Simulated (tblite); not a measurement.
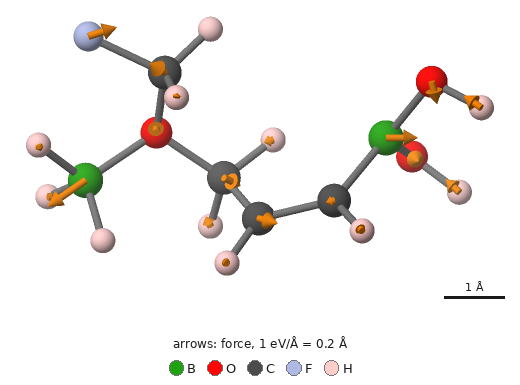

Starting geometry of C$_{4}$H$_{11}$B$_{2}$FO$_{3}$ with the computed forces as orange arrows. Style: ball-and-stick. Shown at a tilt.

The calculation used GFN2-xTB geometry optimisation, gas phase in tblite 0.8.0. 

Question: Is this structure relaxed? If not, where do the atoms go?

Answer: It isn't relaxed: the largest force vector, on a B atom, is 3.92 eV/Å. The final displacements follow the starting forces only in part (cosine between the two patterns 0.34). The F atom moves most after the best rigid fit: 2.22 Å. By element the largest moves are F 2.22 Å, H 1.70 Å, O 1.04 Å, B 0.41 Å, C 0.19 Å. Some distances before and after: B–O 1.462 → 1.676 Å, B–O 1.474 → 1.357 Å, B–O 1.452 → 1.354 Å, C–O 1.380 → 1.443 Å. Bond angles that change, for instance: B–O–H 104.3° → 117.1°, O–B–H 112.8° → 102.5°, C–C–H 123.6° → 114.0°. Among other motions, groups turn about C–O by about 110°, B–O by about 90°, B–O by about 90°. After 161 geometry steps the energy has fallen by 66.1 kcal/mol.

Time and hardware: a run of the GFN2-xTB geometry optimisation behind this (21 atoms in its input) took 2.2 s (wall time) on one thread of Intel Xeon, with a peak memory of 0.18 GiB. The host was shared, so the time is rough.
